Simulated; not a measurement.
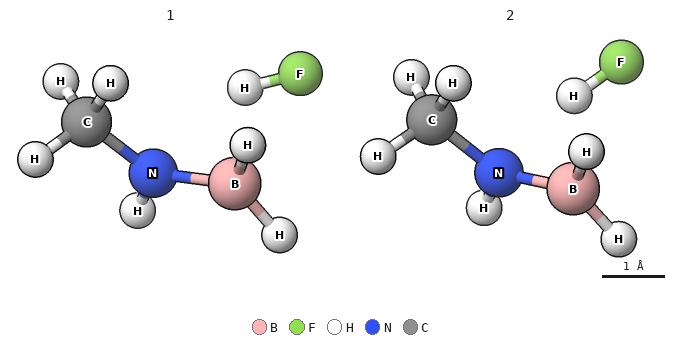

Two geometries of CH₇BFN, drawn at one scale. One is the start of a relaxation, the other its converged end. A ball-and-stick model, seen at a tilt.

These are results of an electronic-structure code, RKS PBE/6-31G*, not measurements. Set-up: no spin polarisation; force threshold 0.03 eV/Å; at most 50 steps.

Question: Which geometry has the lower energy?

Answer: Structure 2 is the relaxed one. The run was meant to prepare an end point of a later path (reaction) calculation, from a guessed geometry; whether the relaxed structure still is that end point isn't judged here. The largest move after the best rigid fit is that of the F atom, 0.41 Å. Largest moves by element: F 0.41 Å, H 0.26 Å, B 0.11 Å, C 0.10 Å, N 0.09 Å. Some distances before and after: B–N 1.480 → 1.412 Å, F–H 0.938 → 0.956 Å, C–N 1.458 → 1.465 Å. The energy falls by 13.5 kJ/mol in 6 geometry steps. The largest force component goes from 1.9 to 0.014 eV/Å. The run took 22 s on 1 thread of Arm Neoverse V1, with other jobs on the host, peak memory 0.15 GiB.

Limits of the set-up: the start holds two separate molecules, 2.2 Å apart at their closest, whose relative position is a soft coordinate and is computed without a dispersion correction.
